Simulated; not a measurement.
# 2H-ScCl₂ monolayer: electron bands by spin

2H-ScCl₂ monolayer, a = 3.479 Å in the plane. Computed with PBE (a plane-wave cutoff of 420 eV and 18 × 18 × 1 k-points). The cell of 3 atoms carries a moment of 1.00 μB. Zero is the Fermi level, the same for both spins.

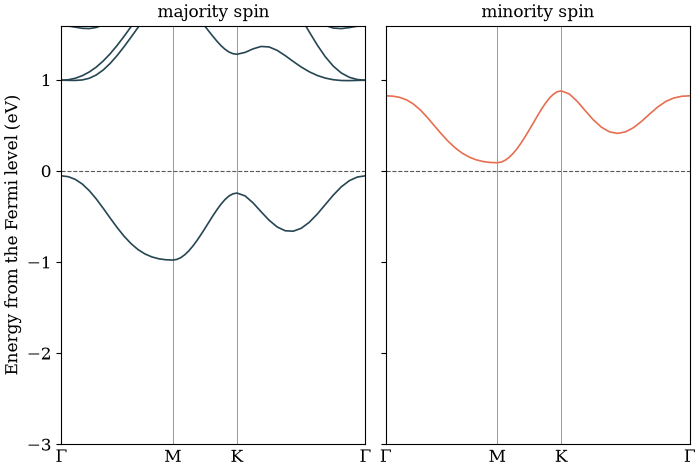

The majority spin has a gap of 1.04 eV at the Fermi level on these lines, from −0.05 to 0.99 eV. The minority spin has a gap of 4.23 eV at the Fermi level on these lines, from −4.14 to 0.09 eV. The bands are those of this one magnetic state; whether another order of the moments lies lower isn't tested here.

The run (SCF, bands and DOS, PBE-D3(BJ), spin-polarised, ScCl2, 3 atoms, k-mesh 18×18×1, cutoff 420 eV) took 25 s on 2 threads of Arm Neoverse V2, shared host.
